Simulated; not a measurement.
# A bimetallic surface: Li on Al(100), three quarters in the top layer, both faces

Aim: core-level shifts, shell centres and work function of Li on Al(100), three quarters in the top layer, both faces.

Program: an electronic-structure code. Level of theory: DFT, PBE, plane-wave PAW, default files, scalar-relativistic. Results are calculated unless marked as measured.

**1. The starting structure**

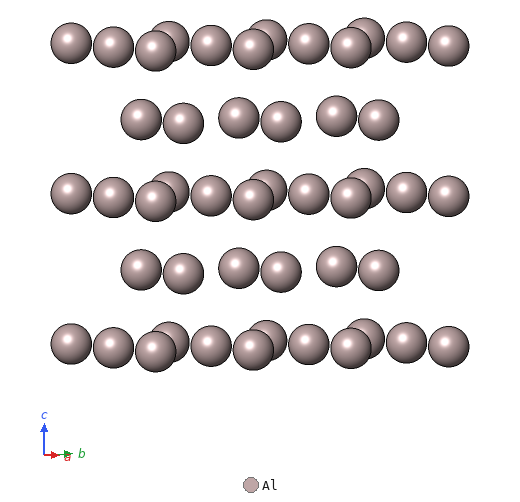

The starting structure, seen from the side, with the c axis up (aluminium light grey). 2×3×1 cells are drawn. Some periodic images of atoms are drawn too.

The cell holds 5 atoms: 5 Al. Its edges and angles: a = 2.857 Å, b = 2.857 Å, c = 22.080 Å, α = 90.0°, β = 90.0°, γ = 90.0°. It derives from Al. Vacuum lies along c.

Structure file:

```cif
data_structure
_symmetry_space_group_name_H-M 'P 1'
_symmetry_Int_Tables_number 1
_cell_length_a 2.8567
_cell_length_b 2.8567
_cell_length_c 22.0800
_cell_angle_alpha 90.000
_cell_angle_beta 90.000
_cell_angle_gamma 90.000
_cell_volume 180.19
loop_
_atom_site_label
_atom_site_type_symbol
_atom_site_fract_x
_atom_site_fract_y
_atom_site_fract_z
_atom_site_occupancy
Al1 Al 0.00000 0.00000 0.68297 1
Al2 Al 0.50000 0.50000 0.59149 1
Al3 Al 0.00000 0.00000 0.50000 1
Al4 Al 0.50000 0.50000 0.40851 1
Al5 Al 0.00000 0.00000 0.31703 1
```

**2. The clean face**

The clean face is the reference for what the added atoms change.

input.yaml

```yaml
crystal:
  lattice:
    - [2.856711396, 0.0, 0.0]
    - [0.0, 2.856711396, 0.0]
    - [0.0, 0.0, 22.08]
  atoms:
    - { symbol: Al, position: [0.0, 0.0, 0.682971014] }
    - { symbol: Al, position: [0.5, 0.5, 0.591485507] }
    - { symbol: Al, position: [0.0, 0.0, 0.5] }
    - { symbol: Al, position: [0.5, 0.5, 0.408514493] }
    - { symbol: Al, position: [0.0, 0.0, 0.317028986] }
kpoints:
  mp_grid: { grid: [14, 14, 1] }
scf:
  occupations: { method: fermi_dirac, width: 0.05 }
  n_extra_bands: 12
hamiltonian:
  xc: pbe
  pseudopotentials: { kind: paw }
output:
  forces: true
  write_potential: true
  volumetric_format: []
  dos:
    projected: true
    de: 0.05
    e_range: [-30, 12]
    method: { smearing: { sigma: 0.1, scheme: gaussian } }
relax:
  f_tol: 0.03
  max_steps: 50
  constraints: [{ sites: [2] }]
```

Started as:

```sh
dft run input.yaml --threads 4 --pin off --max-ram 12288MiB --backend cpu --events-out ev --progress --plain --runs-dir out
```

Numbers of over 12 decimals in the logs are rounded to 6 here.

Output:

```text
scf.n_extra_bands = 12 over 8 filled bands (N_el = 15.0): the run solves 20 bands
Engine: dft, aarch64-unknown-linux-gnu
Pseudopotentials: kind: paw
Pseudopotential: Al, paw, valence charge 3, recommended cutoff 420 eV (normal), Al.paw
Functional definition: PBE
  parameter kappa = 0.804
  parameter beta = 0.066725
  exchange = pbe_x(kappa = kappa, mu = beta*pi^2/3)
  correlation = pbe_c(beta = beta)
Crystal: 5 atoms, lattice volume = 180.190 Å³
Basis set: ecut = 420 eV, 3525 PW (Γ), exchange–correlation on 40×40×300 points (8 copies of the dense FFT grid, shifted against one another)
Bands: 20, of which v1, the nominal top of the filled ones, is band 8 counted from 1 (7 counted from 0)
Symmetry: 16 space group operations
Space group: P4/mmm (ITA 123), of the structure as read, at distance tolerance 5.6e-5 Å
k-points: 36 of 196
Non-local potential: Al, projectors of the file, l = 0: 2, l = 1: 2, l = 2: 1
PAW form: soft (Blöchl's): semilocal exchange-correlation on the pseudo side does not see the compensation charge
PAW one-centre angular grid: Al, 110 points (default); XC on 64 Gauss nodes
Initial density: superposition of atomic densities (neutral atoms: chi_scale 0, normalization atom), corrected by the library's trained network
Initial wavefunctions: pseudopotential atomic-orbital guess
Functional: x = pbe(κ = 0.804, μ = 0.219515), c = pbe(β = 0.066725)
SCF iter   1: F=—  HF=-2686.563488 eV  |F-HF|=—  |Δ(HF+E_count)|=         —  Δρ=1.03e-3  dr2=5.79e-3  ethr=1.77e-3  ⟨swp⟩=8.9  Hψ=5466  notcnv=0  defer=47
preconditioner: auto → LDOS  [metal: Δε(μ)=0.010 eV  Ē_g=8.665 eV  σ=0.050 eV  W_gap=0.05  n_scr=12 (ndim 8)  ℏωp=10.7 eV  f_vac=0.419  D(μ)=3.04/eV (n_scr^D=12)  β→1.0]
SCF iter   2: F=—  HF=-2686.563301 eV  |F-HF|=—  |Δ(HF+E_count)|=   1.87e-4  Δρ=4.10e-4  dr2=6.59e-4  ethr=3.86e-5  ⟨swp⟩=2.9  Hψ=1525  notcnv=0  defer=137
SCF iter   3: F=—  HF=-2686.563413 eV  |F-HF|=—  |Δ(HF+E_count)|=   1.12e-4  Δρ=1.15e-4  dr2=1.42e-4  ethr=4.40e-6  ⟨swp⟩=2.4  Hψ=917  notcnv=0  defer=137
iter 4 did not close the SCF: its close was put off for the readings that it lacked (scf_convergence_deferred on its scf_iter line)
SCF iter   4: F=-2686.563412 eV  HF=-2686.563408 eV  |F-HF|=3.49e-6  |Δ(HF+E_count)|=   4.79e-6  Δρ=3.15e-5  dr2=3.96e-6  ethr=9.45e-7  ⟨swp⟩=2.2  Hψ=780  notcnv=0  defer=136
iter 5 did not close the SCF: its close was put off for the readings that it lacked (scf_convergence_deferred on its scf_iter line)
SCF iter   5: F=-2686.563413 eV  HF=-2686.563413 eV  |F-HF|=3.03e-7  |Δ(HF+E_count)|=   4.89e-6  Δρ=6.45e-6  dr2=1.27e-7  ethr=2.64e-8  ⟨swp⟩=2.4  Hψ=986  notcnv=0  defer=136
SCF iter   6: F=-2686.563413 eV  HF=-2686.563413 eV  |F-HF|=2.59e-9  |Δ(HF+E_count)|=   3.27e-7  Δρ=1.51e-6  dr2=1.43e-8  ethr=8.45e-10  ⟨swp⟩=13.0  Hψ=5132  notcnv=0
SCF 1 converged in 6 iterations: F = -2686.563413 eV  dr2 = 1.43e-8
  greatest PAW one-centre occupation: 0.476 electrons in one spin orbital (limit 2), on the Al atom at site 4 (counted from 0), in its partial waves of l = 0
relax step   1: F+E_penalty+E_count = -2686.56341341 eV  Δ(F+E_penalty+E_count) = +0.000e0 eV  max|allowed force component| = 7.737e-2 eV/Å  Δτ_max = 0.0000 Å  (6 SCF iters, dr2 threshold 2.25e-5 eV, accepted)
Initial density: handed on by an earlier stage of this run
Initial wavefunctions: those handed on with the density
iter 1 solved again at ethr=5.94e-4 eV; its pass at ethr=3.10e-3 eV (dr2=8.91e-2 eV) is discarded
SCF iter   1: F=—  HF=-2686.574397 eV  |F-HF|=—  |Δ(HF+E_count)|=         —  Δρ=1.58e-3  dr2=8.64e-2  ethr=5.94e-4  ⟨swp⟩=1.4  Hψ=3371  notcnv=0  defer=166
preconditioner: auto → LDOS  [metal: Δε(μ)=0.014 eV  Ē_g=8.561 eV  σ=0.050 eV  W_gap=0.07  n_scr=12 (ndim 8)  ℏωp=10.7 eV  f_vac=0.410  D(μ)=3.09/eV (n_scr^D=12)  β→1.0]
SCF iter   2: F=—  HF=-2686.568917 eV  |F-HF|=—  |Δ(HF+E_count)|=   5.48e-3  Δρ=5.19e-4  dr2=4.06e-3  ethr=5.76e-4  ⟨swp⟩=1.5  Hψ=591  notcnv=0  defer=167
SCF iter   3: F=—  HF=-2686.568468 eV  |F-HF|=—  |Δ(HF+E_count)|=   4.48e-4  Δρ=2.32e-4  dr2=3.91e-4  ethr=2.70e-5  ⟨swp⟩=2.1  Hψ=959  notcnv=0  defer=167
SCF iter   4: F=—  HF=-2686.568425 eV  |F-HF|=—  |Δ(HF+E_count)|=   4.34e-5  Δρ=3.03e-5  dr2=3.46e-6  ethr=2.60e-6  ⟨swp⟩=1.9  Hψ=647  notcnv=0  defer=167
SCF iter   5: F=—  HF=-2686.568792 eV  |F-HF|=—  |Δ(HF+E_count)|=   3.67e-4  Δρ=9.76e-6  dr2=6.10e-7  ethr=2.30e-8  ⟨swp⟩=2.1  Hψ=958  notcnv=0  defer=167
SCF iter   6: F=-2686.568791 eV  HF=-2686.568791 eV  |F-HF|=4.35e-9  |Δ(HF+E_count)|=   7.94e-8  Δρ=1.52e-6  dr2=1.47e-8  ethr=6.67e-10  ⟨swp⟩=12.7  Hψ=4795  notcnv=0
SCF 2 converged in 6 iterations: F = -2686.568791 eV  dr2 = 1.47e-8
  greatest PAW one-centre occupation: 0.477 electrons in one spin orbital (limit 2), on the Al atom at site 4 (counted from 0), in its partial waves of l = 0
relax step   2: F+E_penalty+E_count = -2686.56879148 eV  Δ(F+E_penalty+E_count) = -5.378e-3 eV  max|allowed force component| = 3.820e-2 eV/Å  Δτ_max = 0.0635 Å  (6 SCF iters, accepted)
SCF iter   1: F=—  HF=-2686.571178 eV  |F-HF|=—  |Δ(HF+E_count)|=         —  Δρ=9.11e-4  dr2=3.16e-2  ethr=1.84e-3  ⟨swp⟩=3.0  Hψ=1819  notcnv=0  defer=166
preconditioner: auto → LDOS  [metal: Δε(μ)=0.010 eV  Ē_g=8.541 eV  σ=0.050 eV  W_gap=0.05  n_scr=12 (ndim 8)  ℏωp=10.7 eV  f_vac=0.409  D(μ)=2.81/eV (n_scr^D=10)  β→1.0]
SCF iter   2: F=—  HF=-2686.569239 eV  |F-HF|=—  |Δ(HF+E_count)|=   1.94e-3  Δρ=2.30e-4  dr2=7.24e-4  ethr=2.11e-4  ⟨swp⟩=1.9  Hψ=1099  notcnv=0  defer=164
SCF iter   3: F=—  HF=-2686.569112 eV  |F-HF|=—  |Δ(HF+E_count)|=   1.27e-4  Δρ=3.48e-5  dr2=2.18e-5  ethr=4.83e-6  ⟨swp⟩=2.0  Hψ=889  notcnv=0  defer=164
SCF iter   4: F=—  HF=-2686.569463 eV  |F-HF|=—  |Δ(HF+E_count)|=   3.52e-4  Δρ=5.56e-6  dr2=1.10e-7  ethr=1.45e-7  ⟨swp⟩=1.8  Hψ=716  notcnv=0  defer=164
SCF iter   5: F=-2686.569463 eV  HF=-2686.569463 eV  |F-HF|=9.69e-10  |Δ(HF+E_count)|=   1.54e-7  Δρ=1.38e-6  dr2=9.65e-9  ethr=6.67e-10  ⟨swp⟩=14.1  Hψ=4833  notcnv=0
SCF 3 converged in 5 iterations: F = -2686.569463 eV  dr2 = 9.65e-9
relax step   3: F+E_penalty+E_count = -2686.56946328 eV  Δ(F+E_penalty+E_count) = -6.718e-4 eV  max|allowed force component| = 1.302e-2 eV/Å  Δτ_max = 0.0285 Å  (5 SCF iters, accepted)
NSCF: frozen V_eff on 36 k-points
the band table was solved once a step of the walk had ended and its energy, with any forces and stress, was formed, with the checks that follow a solve (5700 applications of the Hamiltonian). They found nothing against the state; the energy, forces and stress were not computed again (output.eigenvalues in the input reference)
WARN: The output density's exchange-correlation potential varies sharply where the density is thin. Do not read a vacuum level from v_tot or v_xc, or from such a field of the output density. On a cell that repeats whose density bears no net charge and no dipole along the vacuum's axis use v_es (v_loc + v_h of the components); under efield.dipole_correction with no amplitude use v_es + v_field, which holds any externa [...]
SCF converged after 5 iterations
Free energy (F): -2686.569463 eV
Harris-Foulkes:  -2686.569463 eV  (|F-HF|=9.69e-10)
Internal energy: -2686.546191 eV  (E = F + TS)
E sigma→0 (E₀):  -2686.557827 eV
Entropy (-TS):   -0.023272 eV (-4.654 meV/atom)
Fermi energy:    1.370545 eV
--- Per-component energies (eV) ---
  E_band       = -40.612118
  E_kinetic    = 107.625192
  E_local      = -2547.694791  (includes V_loc(G=0)·N_el)
  E_nonlocal   = 52.221909
  E_hartree    = 1252.770217
  E_xc         = -195.277095
  E_vxc        = -140.225252  (∫ρ·V_xc dr)
  E_paw        = -2336.387988  (= ΣΔE_a)
  E_vpaw       = -18.077050  (= ΣTr[D̂ρ^β])
  E_aug_tail   = -0.000011  (compensation charges beyond the density's cutoff)
  E_ewald      = 980.196375
  E_smearing   = -0.023272  (= −TS)
  E_closure    = -0.000000  (closes the sum)
  Σ components = -2686.569463   (vs F -2686.569463, Δ=0.00e0)
--- Forces (eV/Å), atoms counted from 1 ---
  atom   1  Al     0.00000000     0.00000000     0.00052432
  atom   2  Al     0.00000000     0.00000000    -0.01301671
  atom   3  Al    -0.00000000    -0.00000000     0.00000000
  atom   4  Al     0.00000000     0.00000000     0.01301671
  atom   5  Al     0.00000000     0.00000000    -0.00052432
  max |Σ_I F_I| component: 2.17e-19 eV/Å
--- Band table (eV; the first three rows and the last of 36) ---
  k-point 0: bands = [... 4 lower, -2.6704, -0.8007, 2.1851, 4.3444, 5.2462, 6.5172, 6.7208, 7.0635, ... 8 higher]
  k-point 1: bands = [... 4 lower, -2.5805, -0.7149, 2.2703, 4.4301, 5.3254, 5.3916, 6.1701, 6.6239, ... 8 higher]
  k-point 2: bands = [... 4 lower, -2.3115, -0.4578, 2.5058, 3.4233, 4.1644, 4.7445, 5.5444, 5.6177, ... 8 higher]
  k-point 35: bands = [... 4 lower, 0.1935, 0.2817, 0.9260, 1.0509, 1.0509, 1.3380, 2.4161, 2.6882, ... 8 higher]
--- Relaxed structure (3 steps of the walk, 3 accepted, 0 SCFs on fresh bases) ---
  F+E_penalty+E_count = -2686.56946328 eV   max|allowed force component| = 1.302e-2 eV/Å
  atoms:
    - { symbol: Al, position: [0, 0, 0.687137] }
    - { symbol: Al, position: [0.500000, 0.500000, 0.594008] }
    - { symbol: Al, position: [0.0, 0.0, 0.500000] }
    - { symbol: Al, position: [0.500000, 0.500000, 0.405992] }
    - { symbol: Al, position: [0, 0, 0.312863] }
```

The job ended after 10 s (4 threads of Arm Neoverse N1, shared host; peak memory 0.47 GiB; 37 s of CPU time).

Step by step:

```csv
step,energy less that of the first step (eV),largest force component (eV/Å)
1,0.0000,0.0774
2,-0.0054,0.0382
3,-0.0060,0.0130
```

Forces are held to the 16 operations that the run works with; a distortion that breaks them can't arise in this run.

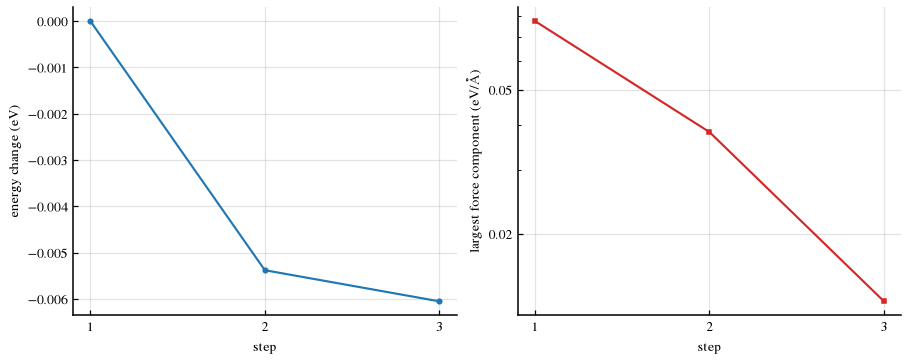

Energy and largest force along the relaxation.

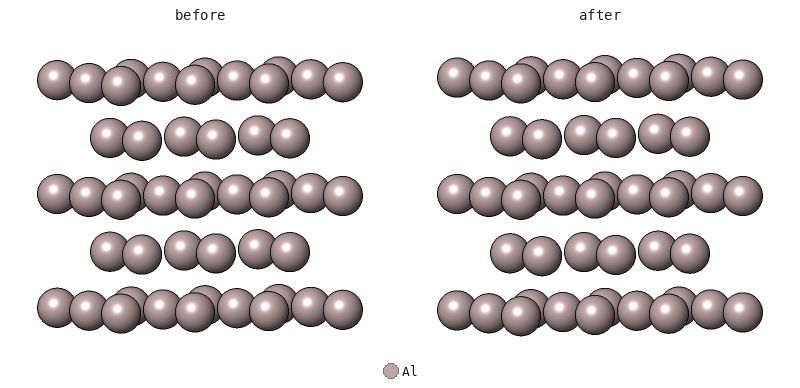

The structure before and after the relaxation, drawn at the same scale.

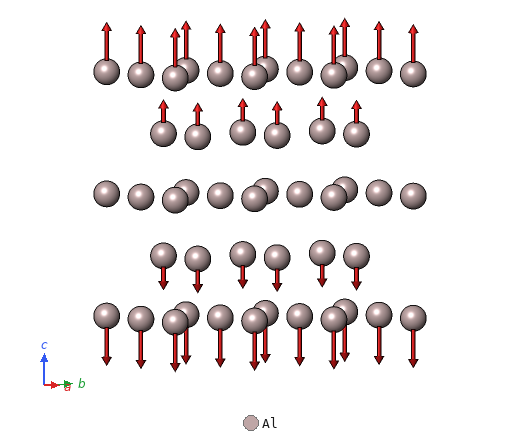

Displacements in the relaxation, exaggerated; the longest in the cell stands for 0.09 Å. 2×3×1 cells are drawn. Some periodic images of atoms are drawn too.

The atoms that moved most (Å):

```csv
atom,dx,dy,dz,length
Al5,0.000,0.000,-0.092,0.092
Al1,0.000,0.000,0.092,0.092
Al4,0.000,0.000,-0.056,0.056
Al2,0.000,0.000,0.056,0.056
```

Final coordinates:

```xyz
5
Lattice="2.8567 0.0000 0.0000 0.0000 2.8567 0.0000 0.0000 0.0000 22.0800" Properties=species:S:1:pos:R:3
Al    0.0000    0.0000   15.1720
Al    1.4284    1.4284   13.1157
Al    0.0000    0.0000   11.0400
Al    1.4284    1.4284    8.9643
Al    0.0000    0.0000    6.9080
```

This step gave:

```yaml
free_energy: -2686.5695 eV
energy_at_zero_smearing: -2686.5578 eV
smearing_term_ts: 0.02327 eV
fermi_energy: 1.371 eV
symmetry_operations: 16
zero_of_energy: Fermi level
share_of_occupied_states_in_no_projected_shell: 0.0147 of the occupied states in the window
dos_at_the_fermi_level: 2.991 states/eV/cell
work_function_upper_face: 4.291 eV
work_function_lower_face: 4.291 eV
```

The DOS has structure finer than the step of the table below, so its rows give means over 1 eV, whole bins alone (the curve runs from -12.4 to 4.83 eV). Peaks (eV: height): total -1.8: 3.70, 1.2: 3.27, 1.7: 3.25, 2.4: 3.60, 3.4: 3.26, 3.8: 3.42, 4.1: 4.27; Al 3p -1.8: 2.60, 1.2: 2.47, 1.7: 2.16, 2.5: 2.28, 3.0: 2.17, 3.8: 2.12, 4.1: 2.58; Al 3s -6.1: 0.916, -3.9: 0.918, -3.2: 0.948, -2.6: 0.910, -1.8: 1.03, 0.8: 1.04, 2.4: 0.993.

Table of DOS by E, zero at the Fermi level; means over each step; values in states/eV/cell:

```csv
E (eV),total,Al 3p,Al 3s
-11,0.0575,0.0124,0.0451
-10,0.442,0.199,0.243
-9,0.661,0.382,0.278
-8,1.01,0.628,0.374
-7,1.12,0.724,0.389
-6,1.36,0.872,0.480
-5,1.52,0.987,0.525
-4,1.60,0.993,0.587
-3,1.89,1.24,0.618
-2,2.11,1.48,0.599
-1,2.18,1.54,0.582
0,2.05,1.47,0.492
1,2.48,1.64,0.681
2,2.59,1.71,0.646
3,2.67,1.70,0.623
4,3.26,1.97,0.563
```

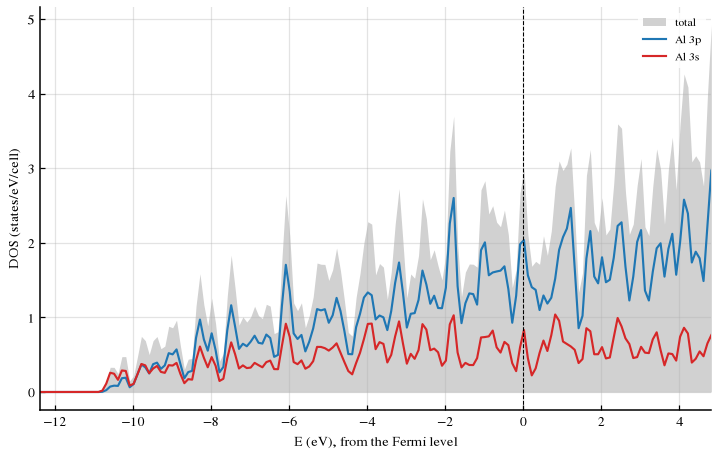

DOS against E.

The planar mean, electrostatic potential oscillates, so the rows of the table below give means over windows of 2.06 Å about each position, cut where the curve ends. Its maxima inside the range that stand out by 2 % of the span (Å: eV): 7.9: -1.80, 10.0: -1.67, 12.1: -1.67, 14.1: -1.80. Its minima: 6.9: -5.86, 9.0: -6.07, 11.0: -6.11, 13.1: -6.07, 15.2: -5.86.

From the Fermi level. Table of planar mean, electrostatic potential by z; means over each step:

```csv
z (Å),"planar mean, electrostatic potential (eV)"
1.03,4.29
3.09,4.28
5.15,2.87
7.21,-4.31
9.27,-4.47
11.33,-4.48
13.39,-4.50
15.45,-3.50
17.51,3.94
19.57,4.29
21.63,4.29
```

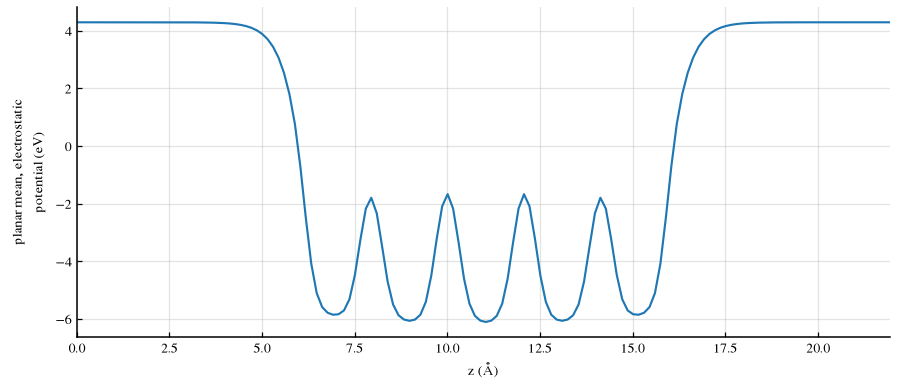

Planar mean, electrostatic potential against z.

The spectra weight each projected shell by its atomic cross section (Dirac–Hartree–Slater) and angular factor, for unpolarised light with the analyser at 60° from the beam. Broadening, on top of any smearing of the DOS itself: a Gaussian of 0.45 eV and a Lorentzian of 0.05 eV plus 0.08 times the binding energy (full widths), Fermi edge at 300 K. Each atom is damped by exp[−depth/(λ cos θ)], θ = 45° from the normal, λ from the universal curve. Curves are cut 10 eV under the photon energy, above any shell that the free atom's threshold puts out of reach, or at the lower edge of the window: 11.2 eV at 21.2 eV, 12.4 eV at 150 eV, 12.4 eV at 250 eV, 12.4 eV at 1486.7 eV and 12.4 eV at 5950 eV. Dipole terms alone, which is rough above 3 keV; no background, satellites or final-state effects.

Share of each shell in the spectrum's area (%), by photon energy:

```csv
shell,21.2 eV,150 eV,250 eV,1486.7 eV,5950 eV
Al 3s,56.3,44.7,51.3,82.6,94.7
Al 3p,43.7,55.3,48.7,17.4,5.3
```

Cross sections used, in Mb an electron:

```csv
shell,21.2 eV,150 eV,250 eV,1486.7 eV,5950 eV
Al 3s,0.15,0.028,0.012,3.5e-4,1.0e-5
Al 3p,0.070,0.018,0.0061,4.0e-5,3.1e-7
```

At the Fermi level the DOS is 2.99 states/eV a cell, and on the broadened curves Al 3p holds 69 % of the total there.

(Continued in part 2 of 5.)

[Logs are printed without paths, hosts, clocks, repeated set-up lines and the standing remarks that a program may print on its own settings, such as how far it seeks lower states.]

[Hosts, paths, dates, database ids (printed as entryN), source tags and the programs' standing remarks are cut or masked in the printed files.]

[Maps of the electrostatic potential energy from the program leave out the sawtooth potential of an applied field or a dipole correction, so their vacuum need not be flat; work functions include it.]
